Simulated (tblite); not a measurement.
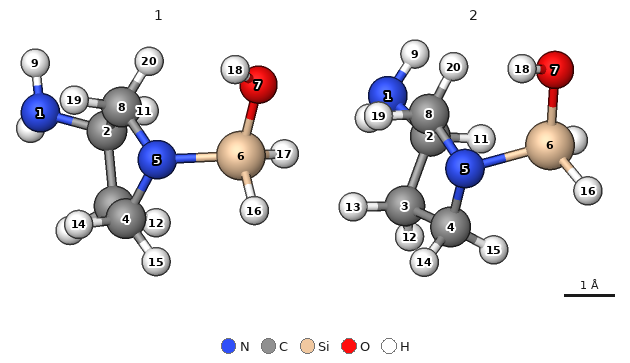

Two geometries of C4H12N2OSi, drawn at one scale. One is the start of a relaxation, the other its converged end. Style: ball-and-stick. Shown from a free direction.

All numbers below come from GFN2-xTB geometry optimisation, gas phase (tblite 0.8.0). 

Q: Which geometry has the lower energy?

A: Structure 1 is the relaxed one. An H atom moves most after the best rigid fit: 1.43 Å. Largest moves by element: H 1.43 Å, N 0.78 Å, C 0.57 Å, O 0.49 Å, Si 0.31 Å. Near-neighbour distances that change, for instance: O–Si 1.732 → 1.625 Å, N–Si 1.798 → 1.722 Å, H–O 1.006 → 0.953 Å, H–N 1.052 → 1.015 Å. Among the angles between lasting bonds that change: Si–N–C 104.9° → 121.8°, Si–O–H 109.0° → 120.1°, O–Si–H 110.5° → 99.5°. Among other motions, torsion angles change about C–C by about 60°, C–C by about 55°, C–C by about 35°. The energy falls by 1.067 eV in 130 geometry steps.

Time and hardware: the GFN2-xTB geometry optimisation behind this (20 atoms in its input) took 0.81 s of wall time on one thread of Arm Neoverse V2, with a peak memory of 0.18 GiB. The host was shared with other jobs.
